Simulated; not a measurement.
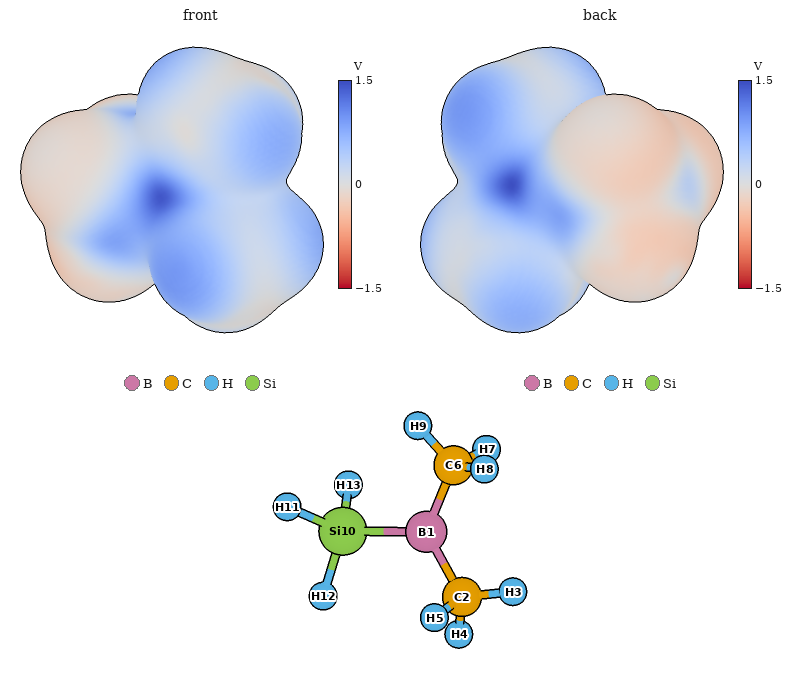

The picture shows: C2H9BSi. The molecular electrostatic potential painted on the density surface at 0.002 e/bohr³, seen from the front and from behind; red is negative and blue positive. The bare structure is drawn below in the same view.

Geometry: PBE-D4/def2-SVP.

Computed with an electronic-structure code, RKS PBE0-D4/def2-TZVP.

```xyz
13

B     0.1127    0.1581    0.0048
C     1.6816    0.1782    0.0086
H     2.1413    1.1594   -0.2321
H     2.1639   -0.6264   -0.5826
H     1.9549   -0.0456    1.0708
C    -0.7158    1.4914    0.0612
H    -0.8460    1.7677   -1.0158
H    -0.1764    2.3441    0.5251
H    -1.7401    1.4182    0.4781
Si   -0.9074   -1.6097   -0.0688
H    -1.7125   -1.8026    1.1974
H    -0.0455   -2.8363   -0.2457
H    -1.9108   -1.5965   -1.2009
```

### Which sites attract a positive test charge, and which a negative one?

A positive charge is drawn to the negative regions and a negative charge to the positive ones. The most negative region (about −0.3 V) lies over H11, H12 and H13, the most positive (about +1.3 V) over B1.

Run time: the PBE0-D4/def2-TZVP single point behind this (13 atoms in its input) took 1.6 s of wall time on 4 threads of Arm Neoverse V2. Command: `dft run in.yaml --threads 4 --pin off --events-out ev --progress --plain --max-ram 3916MiB`. The host was shared, so the time is rough. The program was a development build.
